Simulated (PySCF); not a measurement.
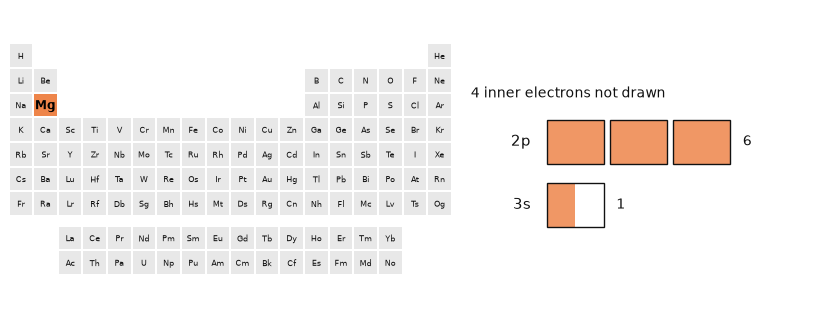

Fig. 1: Left, the place of magnesium in the periodic table; right, the outer shells of the nominal configuration: a box for each of the 2l + 1 orbitals, shaded by the share of the shell that is filled, with the electron count at the right.

# Run report: Mg⁺, atomic calculation

- system: Mg⁺, configuration 1s2 2s2 2p6 3s1, multiplicity 2.
- method: unrestricted CCSD(T), def2-SVP, non-relativistic, point nucleus (PySCF)

The input:
```python
from pyscf import gto, scf, dft, mp, cc
import basis_set_exchange as bse
mol = gto.M(atom="Mg 0 0 0", charge=1, spin=1, symmetry="D2h",
            basis=gto.basis.parse(bse.get_basis("def2-SVP", elements=["Mg"], fmt="nwchem", header=False)))
mf = scf.UHF(mol)
mf.irrep_nelec = {'Ag': (3, 2), 'B1u': (1, 1), 'B2u': (1, 1), 'B3u': (1, 1)}
mf.kernel()
mycc = cc.CCSD(mf, frozen=0).run()
mycc.ccsd_t()
```

The script is an equivalent of what the driver set up; the driver started from orbitals of its own, so the log can be shorter than this script's would be, and it computed the properties (radii, ⟨L²⟩, response) afterwards. It held the occupations shell by shell, which the script's counts by irreducible representation don't always enforce.

Hardware: 1 thread of Intel Xeon, 7 GiB of memory available, shared host.

The run was one of a batch that the task file lists, launched with:
```bash
OMP_NUM_THREADS=1 python <driver script> TASK.json OUT
```

Log (extracts):
```
CC2 = 0
CCSD nocc = (np.int64(6), np.int64(5)), nmo = (18, 18)
frozen orbitals [[], []]
max_cycle = 100
direct = 0
conv_tol = 1e-08
conv_tol_normt = 1e-06
diis_space = 8
diis_start_cycle = 0
Init t2, MP2 energy = -0.00559753291498925
Init E_corr(UCCSD) = -0.00559753291499528
cycle = 1  E_corr(UCCSD) = -0.00554848533215238  dE = 4.90475828e-05  norm(t1,t2) = 0.00643107
cycle = 2  E_corr(UCCSD) = -0.00565941167296501  dE = -0.000110926341  norm(t1,t2) = 0.000992183
cycle = 3  E_corr(UCCSD) = -0.00567096456953224  dE = -1.15528966e-05  norm(t1,t2) = 0.000239601
cycle = 4  E_corr(UCCSD) = -0.00567320030648582  dE = -2.23573695e-06  norm(t1,t2) = 2.40522e-05
cycle = 5  E_corr(UCCSD) = -0.00567314590247891  dE = 5.44040069e-08  norm(t1,t2) = 4.67084e-06
cycle = 6  E_corr(UCCSD) = -0.00567314413595008  dE = 1.76652883e-09  norm(t1,t2) = 5.37553e-07
UCCSD converged
E(UCCSD) = -199.2983893335579  E_corr = -0.005673144135950078
UCCSD(T) correction = -0.000141957633775532
```

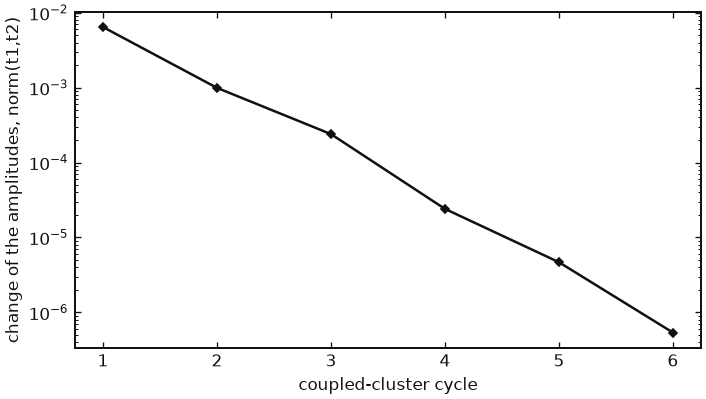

Fig. 2: Convergence: change of the amplitudes, norm(t1,t2) against the coupled-cluster cycle. The residual falls at every step. It goes from 0.0064 to 5.4×10⁻⁷ in 6 steps.

Key numbers:

- outcome: converged
- total energy: −199.298531 hartree
- CCSD correlation: −0.005673 hartree
- (T) correction: −0.000142 hartree
- CCSD energy: −199.298389 hartree
- T1 diagnostic: 0.001

Remarks:

Caveats: all electrons correlated in a basis built for the valence shell.

The PySCF run behind this took 0.29 s of wall time on one thread of Intel Xeon Platinum 8488C. The machine was shared, so the time is rough. Work shared with other runs, such as the integrals, isn't counted.
